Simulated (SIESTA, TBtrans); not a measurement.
# Green-function transport: 1,2-ethanedithiolate between adatoms on two Pt(111) faces, 3 x 3 cell, first of a series, part 2 of 3

How does the conductance change along a series of junctions, the first being 1,2-ethanedithiolate between adatoms on two Pt(111) faces, 3 x 3 cell? The current runs along the third cell vector; the first and last atoms are layers of the leads.

SIESTA 5.4.2 and TBtrans 5.4.2; PBEsol, numerical atomic orbitals (SZP), PseudoDojo norm-conserving files converted to PSML; Green functions with half-infinite leads (the session's first sound run).

So far. Step 2 (Bulk run of the lead): SIESTA lists orbital radii in bohr. The longest on the lead's atoms, 6.34 bohr, is 3.36 Å, so two such orbitals overlap up to 6.71 Å; the nearest atoms of layers two apart are 9.31 Å apart. The projectors of the pseudopotentials let the Hamiltonian reach a little farther than the overlap.

## Step 3: The junction at zero bias, 82 atoms, case carbon atoms 2

This step: PBEsol, numerical atomic orbitals (SZP), PseudoDojo norm-conserving files converted to PSML; periodic run of the junction (SIESTA 5.4.2).

The junction runs as a periodic cell, and its Hamiltonian is saved for the transmission.

DEV.fdf

```
SystemLabel DEV
NumberOfAtoms 82
NumberOfSpecies 4
%block ChemicalSpeciesLabel
  1 78 Pt
  2 16 S
  3 1 H
  4 6 C
%endblock ChemicalSpeciesLabel
LatticeConstant 1.0 Ang
%block LatticeVectors
  8.421642 0.000000 0.000000
  4.210821 7.293356 0.000000
  0.000000 0.000000 28.173396
%endblock LatticeVectors
AtomicCoordinatesFormat Ang
%block AtomicCoordinatesAndAtomicSpecies
  0.000000 0.000000 1.146040 1
  1.403607 2.431119 1.146040 1
  2.807214 4.862237 1.146040 1
  2.807214 0.000000 1.146040 1
  4.210821 2.431119 1.146040 1
  5.614428 4.862237 1.146040 1
  5.614428 0.000000 1.146040 1
  7.018035 2.431119 1.146040 1
  8.421642 4.862237 1.146040 1
  1.403607 0.810373 3.438121 1
  2.807214 3.241491 3.438121 1
  4.210821 5.672610 3.438121 1
  4.210821 0.810373 3.438121 1
  5.614428 3.241491 3.438121 1
  7.018035 5.672610 3.438121 1
  7.018035 0.810373 3.438121 1
  8.421642 3.241491 3.438121 1
  9.825249 5.672610 3.438121 1
  2.807214 1.620746 5.730201 1
  4.210821 4.051864 5.730201 1
  5.614428 6.482983 5.730201 1
  5.614428 1.620746 5.730201 1
  7.018035 4.051864 5.730201 1
  8.421642 6.482983 5.730201 1
  8.421642 1.620746 5.730201 1
  9.825249 4.051864 5.730201 1
  11.228856 6.482983 5.730201 1
  4.210821 2.431119 7.793074 1
  4.530559 3.471820 9.875658 2
  5.602264 1.924270 11.358247 3
  3.139176 1.380566 11.441930 3
  4.853993 2.711637 11.497188 4
  3.567646 2.150608 12.092047 4
  5.282461 3.481681 12.147304 3
  2.819376 2.937975 12.230989 3
  3.891080 1.390421 13.713575 2
  4.210821 2.431119 15.796161 1
  1.403607 0.810373 17.859033 1
  2.807214 3.241491 17.859033 1
  4.210821 5.672610 17.859033 1
  4.210821 0.810373 17.859033 1
  5.614428 3.241491 17.859033 1
  7.018035 5.672610 17.859033 1
  7.018035 0.810373 17.859033 1
  8.421642 3.241491 17.859033 1
  9.825249 5.672610 17.859033 1
  2.807214 1.620746 20.151114 1
  4.210821 4.051864 20.151114 1
  5.614428 6.482983 20.151114 1
  5.614428 1.620746 20.151114 1
  7.018035 4.051864 20.151114 1
  8.421642 6.482983 20.151114 1
  8.421642 1.620746 20.151114 1
  9.825249 4.051864 20.151114 1
  11.228856 6.482983 20.151114 1
  0.000000 0.000000 22.443194 1
  1.403607 2.431119 22.443194 1
  2.807214 4.862237 22.443194 1
  2.807214 0.000000 22.443194 1
  4.210821 2.431119 22.443194 1
  5.614428 4.862237 22.443194 1
  5.614428 0.000000 22.443194 1
  7.018035 2.431119 22.443194 1
  8.421642 4.862237 22.443194 1
  1.403607 0.810373 24.735275 1
  2.807214 3.241491 24.735275 1
  4.210821 5.672610 24.735275 1
  4.210821 0.810373 24.735275 1
  5.614428 3.241491 24.735275 1
  7.018035 5.672610 24.735275 1
  7.018035 0.810373 24.735275 1
  8.421642 3.241491 24.735275 1
  9.825249 5.672610 24.735275 1
  2.807214 1.620746 27.027355 1
  4.210821 4.051864 27.027355 1
  5.614428 6.482983 27.027355 1
  5.614428 1.620746 27.027355 1
  7.018035 4.051864 27.027355 1
  8.421642 6.482983 27.027355 1
  8.421642 1.620746 27.027355 1
  9.825249 4.051864 27.027355 1
  11.228856 6.482983 27.027355 1
%endblock AtomicCoordinatesAndAtomicSpecies
XC.Functional GGA
XC.Authors PBEsol
PAO.BasisSize SZP
PAO.EnergyShift 0.01 Ry
PAO.SplitNorm 0.15
Mesh.Cutoff 300 Ry
ElectronicTemperature 300 K
Spin non-polarized
MaxSCFIterations 200
SCF.MustConverge true
SCF.DM.Tolerance 0.0001
SCF.H.Tolerance 0.001 eV
SCF.Mixer.Method Pulay
SCF.Mixer.Weight 0.05
SCF.Mixer.History 10
WriteMullikenPop 1
%block kgrid.MonkhorstPack
  4 0 0 0.0
  0 4 0 0.0
  0 0 2 0.0
%endblock kgrid.MonkhorstPack
%block TS.Elecs
  Left
  Right
%endblock TS.Elecs
%block TS.Elec.Left
  HS ELEC.TSHS
  chemical-potential Left
  semi-inf-direction -A3
  electrode-position 1
  bulk false
  Eta 0.0001 eV
  Out-of-core true
  tbt.Out-of-core false
%endblock TS.Elec.Left
%block TS.Elec.Right
  HS ELEC.TSHS
  chemical-potential Right
  semi-inf-direction +A3
  electrode-position end -1
  bulk false
  Eta 0.0001 eV
  Out-of-core true
  tbt.Out-of-core false
%endblock TS.Elec.Right
%block TS.ChemPots
  Left
  Right
%endblock TS.ChemPots
%block TS.ChemPot.Left
  mu V/2
  contour.eq
    begin
      C-Left
      T-Left
    end
%endblock TS.ChemPot.Left
%block TS.Contour.C-Left
  part circle
  from -120.0 eV + V/2 to -10 kT + V/2
  points 40
  method g-legendre
%endblock TS.Contour.C-Left
%block TS.Contour.T-Left
  part tail
  from prev to inf
  points 10
  method g-fermi
%endblock TS.Contour.T-Left
%block TS.ChemPot.Right
  mu -V/2
  contour.eq
    begin
      C-Right
      T-Right
    end
%endblock TS.ChemPot.Right
%block TS.Contour.C-Right
  part circle
  from -120.0 eV - V/2 to -10 kT - V/2
  points 40
  method g-legendre
%endblock TS.Contour.C-Right
%block TS.Contour.T-Right
  part tail
  from prev to inf
  points 10
  method g-fermi
%endblock TS.Contour.T-Right
TS.Elecs.Neglect.Principal true
TS.Contours.Eq.Pole 2.5 eV
%block TS.Contours.nEq
  neq
%endblock TS.Contours.nEq
%block TS.Contour.nEq.neq
  part line
  from -|V|/2 - 5 kT to |V|/2 + 5 kT
  delta 0.02 eV
  method mid-rule
%endblock TS.Contour.nEq.neq
SaveElectrostaticPotential true
DM.UseSaveDM true
SolutionMethod diagon
TS.HS.Save true
```

The run is started by

```console
> OMP_NUM_THREADS=1 mpirun -n 4 siesta DEV.fdf > s0.scf0.out
```

Log:

```text
[set-up: chosen lines alone; mixer, timer, moment and ruler lines and repeats of a warning are left out throughout]
                           *  WELCOME TO SIESTA  *
reinit: Reading from file DEV.fdf
reinit: System Label: DEV
Semicore shell(s) with  8 electrons included in the valence for Pt
# WARNING: This information might be incomplete!
siesta: System type = bulk
initatomlists: Number of atoms, orbitals, and projectors:     82  1014  2440
redata: Spin configuration                          = none
redata: Mesh Cutoff                                 =   300.0000 Ry
redata: Max. number of SCF Iter                     =      200
Total number of electrons:  1356.000000
siesta: k-grid: Number of k-points = 23
Attempting to read DM from file... Failed...
InitMesh: MESH = 80 x 80 x 300 = 1920000
InitMesh: Mesh cutoff (required, used) =   300.000   313.376 Ry
[...]
iscf     Eharris(eV)        E_KS(eV)     FreeEng(eV)     dDmax    Ef(eV) dHmax(eV)
   scf:    1  -261279.027237  -262913.158815  -262913.427899  1.039085  0.245018 84.296106
   scf:    2  -230119.658586  -254070.416237  -254070.512903  1.519221 -0.670424275.497626
   scf:    3  -261197.442529  -263531.278681  -263531.576952  1.438933 -0.590457 43.789536
   scf:    4  -263634.628724  -263681.024767  -263681.317925  0.175832 -1.287306 12.187337
   scf:    5  -263563.806915  -263679.459933  -263679.772890  0.405691 -1.915177 20.769109
   scf:    6  -263684.019374  -263689.310145  -263689.628619  0.066899 -1.942584 20.198306
   scf:    7  -263670.192168  -263720.355485  -263720.667172  0.269129 -2.107354 11.549838
   scf:    8  -263700.056436  -263719.939353  -263720.231805  0.231465 -2.665010 14.372636
   scf:    9  -263718.084352  -263727.268063  -263727.576688  0.453284 -2.776382 10.212296
   scf:   10  -263760.091904  -263755.963235  -263756.310616  0.291044 -3.284722  7.343210
   scf:   11  -263755.102180  -263756.368722  -263756.712365  0.061619 -3.293600  5.014428
   scf:   12  -263743.368081  -263752.649474  -263752.984860  0.106134 -3.274424  7.155355
   scf:   13  -263759.453385  -263759.019587  -263759.361644  0.043434 -3.301395  1.815294
   scf:   14  -263759.217536  -263759.220556  -263759.564791  0.056600 -3.314664  0.243882
   scf:   15  -263759.330606  -263759.288168  -263759.632123  0.007561 -3.309091  0.411789
   scf:   16  -263759.337965  -263759.323758  -263759.668079  0.021884 -3.311002  0.257626
   scf:   17  -263759.279920  -263759.315957  -263759.660514  0.008731 -3.309537  0.438062
   scf:   18  -263759.333128  -263759.332382  -263759.676759  0.003271 -3.304591  0.136679
   scf:   19  -263759.334383  -263759.333969  -263759.678290  0.003038 -3.305090  0.035221
   scf:   20  -263759.334449  -263759.334291  -263759.678685  0.001120 -3.304259  0.058171
   scf:   21  -263759.334586  -263759.334477  -263759.679025  0.000576 -3.303522  0.028710
   scf:   22  -263759.334610  -263759.334574  -263759.679330  0.000463 -3.302793  0.034263
   scf:   23  -263759.334515  -263759.334574  -263759.679690  0.000853 -3.301682  0.012860
   scf:   24  -263759.334370  -263759.334477  -263759.679774  0.000475 -3.301077  0.005724
   scf:   25  -263759.334424  -263759.334452  -263759.679790  0.000098 -3.300973  0.003873
   scf:   26  -263759.334322  -263759.334388  -263759.679812  0.000207 -3.300644  0.003583
   scf:   27  -263759.334431  -263759.334413  -263759.679812  0.000106 -3.300732  0.005910
   scf:   28  -263759.334284  -263759.334351  -263759.679822  0.000164 -3.300433  0.002604
   scf:   29  -263759.334348  -263759.334350  -263759.679822  0.000015 -3.300429  0.003086
   scf:   30  -263759.334342  -263759.334346  -263759.679823  0.000026 -3.300402  0.001162
   scf:   31  -263759.334335  -263759.334341  -263759.679824  0.000019 -3.300411  0.001416
   scf:   32  -263759.334332  -263759.334336  -263759.679824  0.000021 -3.300442  0.001161
   scf:   33  -263759.334329  -263759.334333  -263759.679824  0.000029 -3.300492  0.000676
SCF Convergence by DM+H criterion
max |DM_out - DM_in|         :     0.0000287818
max |H_out - H_in|      (eV) :     0.0006756278
SCF cycle converged after 33 iterations
[...]
siesta: E_KS(eV) =          -263759.3343
[...]
Max    2.682370    constrained
[...]
siesta: Final energy (eV):
siesta:  Band Struct. =  -44981.125057
siesta:       Kinetic =   75117.283674
siesta:       Hartree =  651357.152830
siesta:         Edftu =       0.000000
siesta:       Eso     =       0.000000
siesta:    Ext. field =       0.000000
siesta:         Exch. =  -44644.024503
siesta:         Corr. =   -3145.168578
siesta:     Bulk bias =       0.000000
siesta:   Exch.-corr. =  -47789.193081
siesta:  Ion-electron =-1388327.062254
siesta:       Ion-ion =  445882.484498
siesta:       Ekinion =       0.000000
siesta: D3 dispersion =       0.000000
siesta:         Total = -263759.334333
siesta:         Fermi =      -3.300492
[...]
WARNING: BASIS_ENTHALPY and BASIS_HARRIS_ENTHALPY files are deprecated. They will be removed in future releases.
[...]
dhscf: Vacuum level (max, mean) =    2.019312    1.793377 eV
[...]
Job completed
Job completed
```

Wall time 18 min (4 MPI ranks of Arm Neoverse V1, shared host); peak memory 1.5 GiB.

This step gave:

| Property | Result |
| --- | --- |
| free energy | -263759.6798 eV |
| Fermi energy | -3.300 eV |
| orbitals | 1014 |

This run is periodic; the leads' self-energies come in only at the next step. The largest force on an atom between the electrode layers is 2.8 eV/Å, so this geometry lies well off its minimum at this level.

## Step 4: T(E) at 0 V, 82 atoms, case carbon atoms 2

This step: PBEsol, numerical atomic orbitals (SZP), PseudoDojo norm-conserving files converted to PSML; Hamiltonian of the periodic cell between leads' self-energies (TBtrans 5.4.2).

With the Hamiltonian fixed, the transmission follows on an energy grid along the real axis; no further self-consistency is needed.

TBT.fdf

```
TS.Voltage 0 eV
TBT.HS DEV.TSHS
%block TBT.k
  4 0 0 0.0
  0 4 0 0.0
  0 0 1 0.0
%endblock TBT.k
%block TBT.Contour.line
  from -1.02 eV to 1.02 eV
  delta 0.04 eV
  method mid-rule
%endblock TBT.Contour.line
TBT.T.Bulk true
TBT.DOS.Gf true
TBT.T.Eig 3
TBT.Elecs.Eta 0.0001 eV
%include DEV.fdf
```

The run is started by

```console
> OMP_NUM_THREADS=1 mpirun -n 4 tbtrans TBT.fdf > s0.tbt0.out
```

Log:

```text
[set-up: chosen lines alone; mixer, timer, moment and ruler lines and repeats of a warning are left out throughout]
                           *  WELCOME TO TBtrans  *
reinit: Reading from file TBT.fdf
reinit: System Label: DEV
tbt: Number of transport k-points = 10
tbt: Electronic temperature (reference)             =  300.0000 K
tbt: No applied bias
tbt:           >> Electrodes <<
tbt: >> Left
tbt:   Chemical shift                               =    0.000000 eV
tbt:   Electronic temperature                       =  300.000000 K
tbt:   Electrode self-energy imaginary Eta          =  0.1000E-03 eV
tbt: >> Right
tbt:   Chemical shift                               =    0.000000 eV
tbt:   Electronic temperature                       =  300.000000 K
tbt:   Electrode self-energy imaginary Eta          =  0.1000E-03 eV
ts:              >> TBtrans contour <<
 Left principal cell is perfect!
 Right principal cell is perfect!
Region (28): [A]-device
  [ 28 -- 55 ]
  [ 1 -- 27 ]
  [ 28 -- 35 ]
  [ 56 -- 82 ]
  [ 37 -- 55 ]
Region (3): [TRI] device region
tbt: [memory] sum of electrode and sparse: 32.763 MB
tbt: Estimated file size of DEV.TBT.nc: 1.996 MB
[...]
Currents (ensure entire Fermi function window):
Left -> Right, V [V] / I [A]:  0.00000     V /  0.00000     A
Left -> Right, V [V] / P [W]:  0.00000     V /  0.00000     W
```

Elapsed: 9.5 min, on 4 MPI ranks; peak memory 0.43 GiB.

This step gave:

* transmission at the Fermi level: 0.1658
* open channels of the lead: 16.23
* conductance: 0.1701 G₀

One spin. Transmission against energy, zero at the Fermi level:

```csv
energy (eV),transmission
-1.000,1.06
-0.880,0.747
-0.760,0.728
-0.720,0.790
-0.640,0.608
-0.520,0.424
-0.400,0.399
-0.280,0.319
-0.160,0.201
-0.040,0.169
0.000,0.166
0.040,0.173
0.160,0.165
0.280,0.214
0.400,0.0878
0.520,0.0377
0.640,0.0592
0.760,0.0111
0.880,0.00833
1.000,0.00675
```

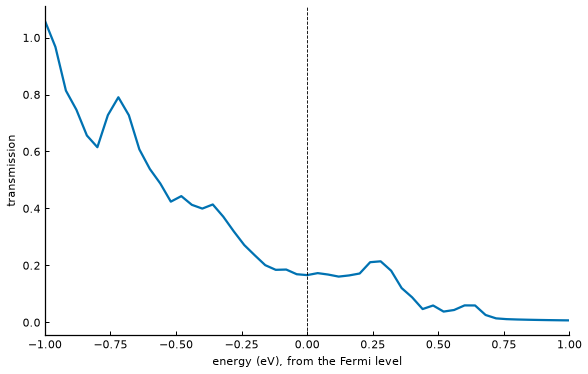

Transmission against energy.

At the mean Fermi level; k in fractions of b1, b2. Transmission by k:

| k1 | k2 | weight | t |
| --- | --- | --- | --- |
| -0.25 | -6.09e-18 | 0.125 | 0.09532 |
| 0 | 0 | 0.0625 | 0.1376 |
| 0.5 | 1.22e-17 | 0.0625 | 0.1002 |
| -0.25 | 0.25 | 0.125 | 0.2536 |
| 0 | 0.25 | 0.125 | 0.1997 |
| 0.25 | 0.25 | 0.125 | 0.1215 |
| 0.5 | 0.25 | 0.125 | 0.1338 |
| -0.25 | 0.5 | 0.125 | 0.1738 |
| 0 | 0.5 | 0.0625 | 0.2797 |
| 0.5 | 0.5 | 0.0625 | 0.1802 |

One spin. Open channels of the lead against energy, zero at the Fermi level:

```csv
energy (eV),open channels of the lead
-1.000,16.9
-0.880,16.5
-0.760,13.9
-0.640,13.9
-0.520,13.9
-0.400,16.1
-0.280,17.3
-0.160,18.5
-0.040,16.6
0.000,16.2
0.040,13.3
0.160,11.4
0.280,7.68
0.400,8.43
0.520,7.68
0.640,6.19
0.760,5.81
0.880,5.81
1.000,5.81
```

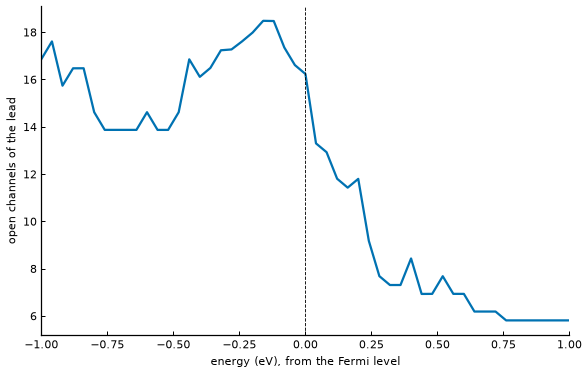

Open channels of the lead, plotted against energy.

Table of eigenchannel transmission by energy, zero at the Fermi level:

```
energy (eV)  channel 1  channel 2  channel 3
     -1.000      0.862      0.186     0.0106
     -0.800      0.516     0.0876     0.0114
     -0.600      0.467     0.0533     0.0186
     -0.400      0.326     0.0578     0.0153
     -0.200      0.153     0.0738    0.00815
      0.000      0.114     0.0434    0.00804
      0.200      0.142     0.0232    0.00634
      0.400     0.0738     0.0113    0.00266
      0.600     0.0526    0.00580    0.00103
      0.800    0.00612    0.00338     4.1e-4
      1.000    0.00413    0.00234     2.8e-4
```

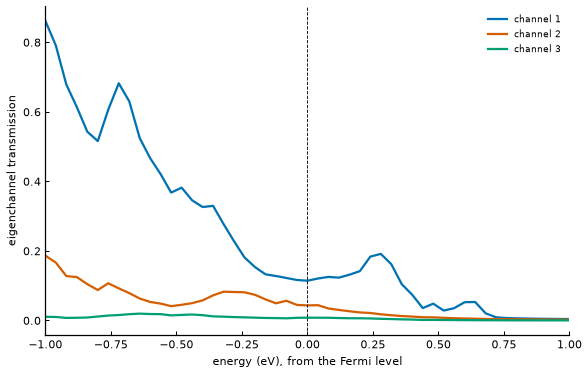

Eigenchannel transmission, plotted against energy.

The conductance is 0.170 G0. The largest eigenchannels at the Fermi level pass 0.11, 0.043 and 0.0080 (means over the transverse mesh). By hand: With G0 = 2e²/h = 77.48 µS, G = 0.170 × 77.48 µS = 13.2 µS, a resistance of 75.9 kΩ a cell.

## Step 5: Self-consistent junction, 0 V, 88 atoms, case carbon atoms 4

This step: PBEsol, numerical atomic orbitals (SZP), PseudoDojo norm-conserving files converted to PSML; periodic run of the junction (SIESTA 5.4.2).

System of this step: 1,4-butanedithiolate between adatoms on two Pt(111) faces, 3 x 3 cell. The cell holds 88 atoms: 74 Pt, 2 S, 8 H and 4 C. Cell: a = 8.422 Å, b = 8.422 Å, c = 30.273 Å, α = 90.0°, β = 90.0°, γ = 60.0°. Regions: left electrode layer, 27 atoms (27 Pt); scattering region, 34 atoms (20 Pt, 2 S, 8 H and 4 C); right electrode layer, 27 atoms (27 Pt). The structure's axis is c.

Changed here: carbon atoms 4.

DEV.fdf, as its differences from that of step 3:

```diff
@@ -1,3 +1,3 @@
 SystemLabel DEV
-NumberOfAtoms 82
+NumberOfAtoms 88
 NumberOfSpecies 4
@@ -13,3 +13,3 @@
   4.210821 7.293356 0.000000
-  0.000000 0.000000 28.173396
+  0.000000 0.000000 30.273431
 %endblock LatticeVectors
@@ -45,56 +45,62 @@
   4.210821 2.431119 7.793074 1
-  4.530559 3.471820 9.875658 2
-  5.602264 1.924270 11.358247 3
-  3.139176 1.380566 11.441930 3
-  4.853993 2.711637 11.497188 4
-  3.567646 2.150608 12.092047 4
-  5.282461 3.481681 12.147304 3
-  2.819376 2.937975 12.230989 3
-  3.891080 1.390421 13.713575 2
-  4.210821 2.431119 15.796161 1
-  1.403607 0.810373 17.859033 1
-  2.807214 3.241491 17.859033 1
-  4.210821 5.672610 17.859033 1
-  4.210821 0.810373 17.859033 1
-  5.614428 3.241491 17.859033 1
-  7.018035 5.672610 17.859033 1
-  7.018035 0.810373 17.859033 1
-  8.421642 3.241491 17.859033 1
-  9.825249 5.672610 17.859033 1
-  2.807214 1.620746 20.151114 1
-  4.210821 4.051864 20.151114 1
-  5.614428 6.482983 20.151114 1
-  5.614428 1.620746 20.151114 1
-  7.018035 4.051864 20.151114 1
-  8.421642 6.482983 20.151114 1
-  8.421642 1.620746 20.151114 1
-  9.825249 4.051864 20.151114 1
-  11.228856 6.482983 20.151114 1
-  0.000000 0.000000 22.443194 1
-  1.403607 2.431119 22.443194 1
-  2.807214 4.862237 22.443194 1
-  2.807214 0.000000 22.443194 1
-  4.210821 2.431119 22.443194 1
-  5.614428 4.862237 22.443194 1
-  5.614428 0.000000 22.443194 1
-  7.018035 2.431119 22.443194 1
-  8.421642 4.862237 22.443194 1
-  1.403607 0.810373 24.735275 1
-  2.807214 3.241491 24.735275 1
-  4.210821 5.672610 24.735275 1
-  4.210821 0.810373 24.735275 1
-  5.614428 3.241491 24.735275 1
-  7.018035 5.672610 24.735275 1
-  7.018035 0.810373 24.735275 1
-  8.421642 3.241491 24.735275 1
-  9.825249 5.672610 24.735275 1
-  2.807214 1.620746 27.027355 1
-  4.210821 4.051864 27.027355 1
-  5.614428 6.482983 27.027355 1
-  5.614428 1.620746 27.027355 1
-  7.018035 4.051864 27.027355 1
-  8.421642 6.482983 27.027355 1
-  8.421642 1.620746 27.027355 1
-  9.825249 4.051864 27.027355 1
-  11.228856 6.482983 27.027355 1
+  3.585436 1.207972 9.699700 2
+  2.502333 2.708920 11.226019 3
+  3.140454 1.827784 11.346829 4
+  4.975092 2.942671 11.621252 3
+  2.558942 1.055127 11.859710 3
+  4.393549 2.174336 12.146328 4
+  5.034139 1.288826 12.245350 3
+  3.387506 3.573427 13.443919 3
+  4.028096 2.687916 13.542940 4
+  5.862707 3.807118 13.829568 3
+  3.446549 1.919582 14.068014 3
+  5.281189 3.034463 14.342443 4
+  5.919308 2.153325 14.463252 3
+  4.836202 3.654272 15.989573 2
+  4.210821 2.431119 17.896196 1
+  1.403607 0.810373 19.959069 1
+  2.807214 3.241491 19.959069 1
+  4.210821 5.672610 19.959069 1
+  4.210821 0.810373 19.959069 1
+  5.614428 3.241491 19.959069 1
+  7.018035 5.672610 19.959069 1
+  7.018035 0.810373 19.959069 1
+  8.421642 3.241491 19.959069 1
+  9.825249 5.672610 19.959069 1
+  2.807214 1.620746 22.251149 1
+  4.210821 4.051864 22.251149 1
+  5.614428 6.482983 22.251149 1
+  5.614428 1.620746 22.251149 1
+  7.018035 4.051864 22.251149 1
+  8.421642 6.482983 22.251149 1
+  8.421642 1.620746 22.251149 1
+  9.825249 4.051864 22.251149 1
+  11.228856 6.482983 22.251149 1
+  0.000000 0.000000 24.543230 1
+  1.403607 2.431119 24.543230 1
+  2.807214 4.862237 24.543230 1
+  2.807214 0.000000 24.543230 1
+  4.210821 2.431119 24.543230 1
+  5.614428 4.862237 24.543230 1
+  5.614428 0.000000 24.543230 1
+  7.018035 2.431119 24.543230 1
+  8.421642 4.862237 24.543230 1
+  1.403607 0.810373 26.835310 1
+  2.807214 3.241491 26.835310 1
+  4.210821 5.672610 26.835310 1
+  4.210821 0.810373 26.835310 1
+  5.614428 3.241491 26.835310 1
+  7.018035 5.672610 26.835310 1
+  7.018035 0.810373 26.835310 1
+  8.421642 3.241491 26.835310 1
+  9.825249 5.672610 26.835310 1
+  2.807214 1.620746 29.127391 1
+  4.210821 4.051864 29.127391 1
+  5.614428 6.482983 29.127391 1
+  5.614428 1.620746 29.127391 1
+  7.018035 4.051864 29.127391 1
+  8.421642 6.482983 29.127391 1
+  8.421642 1.620746 29.127391 1
+  9.825249 4.051864 29.127391 1
+  11.228856 6.482983 29.127391 1
 %endblock AtomicCoordinatesAndAtomicSpecies
```

The run is started by

```console
> OMP_NUM_THREADS=1 mpirun -n 4 siesta DEV.fdf > s1.scf0.out
```

Log:

```text
[...]
initatomlists: Number of atoms, orbitals, and projectors:     88  1048  2476
siesta: k-grid: Number of k-points = 23
Attempting to read DM from file... Failed...
InitMesh: MESH = 80 x 80 x 320 = 2048000
[...]
iscf     Eharris(eV)        E_KS(eV)     FreeEng(eV)     dDmax    Ef(eV) dHmax(eV)
[...]
scf:   31  -264145.407592  -264145.407591  -264145.764987  0.000010 -3.378303  0.003416
   scf:   32  -264145.407599  -264145.407595  -264145.764988  0.000021 -3.378327  0.003206
   scf:   33  -264145.407590  -264145.407593  -264145.764990  0.000047 -3.378365  0.001408
   scf:   34  -264145.407567  -264145.407580  -264145.764990  0.000046 -3.378303  0.000771
[...]
SCF Convergence by DM+H criterion
max |DM_out - DM_in|         :     0.0000455607
max |H_out - H_in|      (eV) :     0.0007712087
SCF cycle converged after 34 iterations
siesta:         Total = -264145.407580
siesta:         Fermi =      -3.378303
dhscf: Vacuum level (max, mean) =    1.908789    1.504361 eV
Job completed
```

It took 20 min on 4 MPI ranks; peak memory 1.5 GiB.

The largest force on an atom between the electrode layers is 2.6 eV/Å, so this geometry lies well off its minimum at this level.

[end of part 2 of 3]

[Logs are printed without paths, hosts, clocks, repeated set-up lines and the standing remarks that a program may print on its own settings, such as how far it seeks lower states.]

[Hosts, paths, dates, database ids (printed as entryN), source tags and the programs' standing remarks are cut or masked in the printed files.]

[The hand estimate by Mott's formula is printed only where it lies within 25 % of the full integral.]
